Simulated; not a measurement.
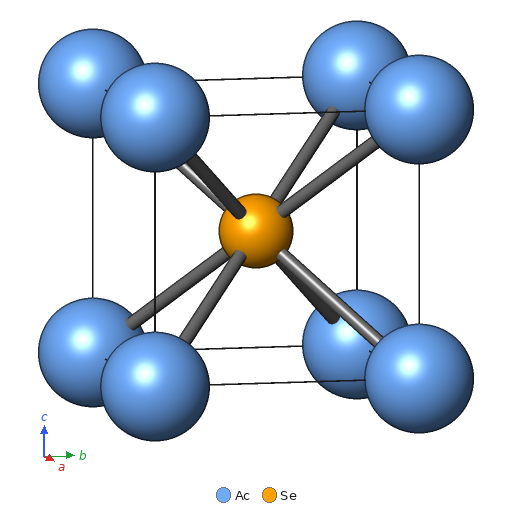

System: a slab cut from AcSe (slab content Ac₄Se₄), space group Pm-3m (No. 221) (cell built by us, not taken from a database). The picture shows the bulk cell.

The given structure:
```yaml
crystal:
  lattice:
    - [3.84628, 0.00000, 0.00000]
    - [0.00000, 3.84628, 0.00000]
    - [0.00000, 0.00000, 3.84628]
  atoms:
    - { symbol: Ac, position: [0.00000, 0.00000, 0.00000] }
    - { symbol: Se, position: [0.50000, 0.50000, 0.50000] }
```

One of the inputs:
```
crystal:
  lattice:
    - [3.8462791375, 0.0, 0.0]
    - [0.0, 5.4394601209, 0.0]
    - [0.0, 0.0, 23.1591901814]
  atoms:
    - { symbol: Ac, position: [0.0, 0.5, 0.3238455206] }
    - { symbol: Se, position: [0.5, 0.0, 0.3238455206] }
    - { symbol: Ac, position: [0.0, 0.0, 0.4412818402] }
    - { symbol: Se, position: [0.5, 0.5, 0.4412818402] }
    - { symbol: Ac, position: [0.0, 0.5, 0.5587181598] }
    - { symbol: Se, position: [0.5, 0.0, 0.5587181598] }
    - { symbol: Ac, position: [0.0, 0.0, 0.6761544794] }
    - { symbol: Se, position: [0.5, 0.5, 0.6761544794] }
basis:
  ecutwfc: 600
  ecutrho_ratio: 5
kpoints:
  mp_grid: { grid: [9, 7, 1] }
hamiltonian:
  xc: pbe
scf:
  occupations: { method: gaussian, width: 0.1 }
output:
  forces: true
  eigenvalues: true
  write_density: true
  write_potential: true
  elf: true
  volumetric_format: npy
relax:
  adjacent_minimum: "off"
  f_tol: 0.02
  max_steps: 60
efield:
  axis: 3
  dipole_correction: true
  ramp_width: 0.04
```

Run as:
```bash
dft run input.yaml --threads 2 --pin off --max-ram 5632MiB --backend cpu --events-out ev --progress --plain --runs-dir out
```

Method: spacing and rumpling of the atomic planes of a slab cut from the relaxed bulk cell along the Miller plane (conventional indices), bottom to top, after all atoms relax, plane waves with PAW datasets, Γ-centred k mesh. Level: PBE, no spin polarisation.

```json
{"setting": "space group in which the indices count", "value": "221"}
{"setting": "Miller index h", "value": "1"}
{"setting": "Miller index k", "value": "1"}
{"setting": "Miller index l", "value": "0"}
{"setting": "top plane", "value": "AcSe"}
{"setting": "bottom plane", "value": "AcSe"}
{"setting": "planes", "value": "4"}
{"setting": "surface cell", "value": "(1, 1)"}
{"setting": "slab thickness as cut", "value": "8.16 Å"}
{"setting": "vacuum", "value": "15 Å"}
{"setting": "surface area", "value": "20.92 Å²"}
{"setting": "surface a", "value": "3.846 Å"}
{"setting": "surface b", "value": "5.439 Å"}
{"setting": "surface angle", "value": "90 °"}
{"setting": "slab atoms", "value": "8"}
{"setting": "wave cutoff", "value": "600 eV"}
{"setting": "k mesh", "value": "9×7×1"}
{"setting": "occupations", "value": "Gaussian"}
{"setting": "smearing width", "value": "0.1 eV"}
{"setting": "boundary", "value": "dipole corrected"}
```

What does the calculation give for the spacing change of each pair of planes? The cases: 1–2; 2–3; 3–4.

1–2 gives −0.039 Å, 3–4 −0.039 Å and 2–3 0.048 Å.

```
pair of planes  spacing change (Å)  spacing to next (Å)
           1–2              -0.039                2.681
           2–3               0.048                2.767
           3–4              -0.039                2.681
```

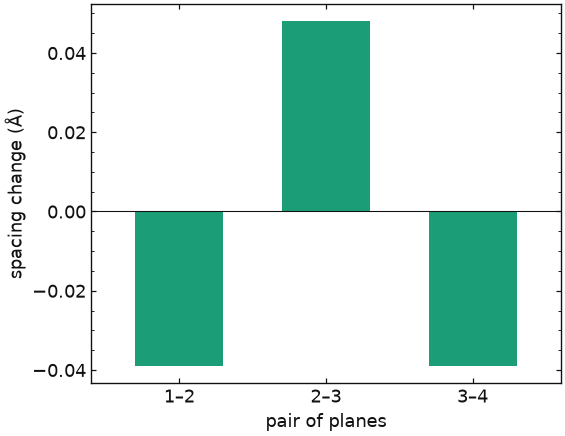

Note: f shell without a Hubbard U; k mesh lowers the symmetry in the bulk run; no spin polarisation, a magnetic state may lie lower; no spin-orbit coupling, which matters for these elements; xc potential rough in thin density.

Wall-clock times: PBE single point (3 runs, 2 to 8 atoms), 5.8 s to 2.3 min each; PBE relaxation (8 atoms), 7.8 min. They ran on 2 threads of Arm Neoverse V2. The times give a sense of scale, and aren't a controlled comparison. The hosts were shared, and the program was a development build.
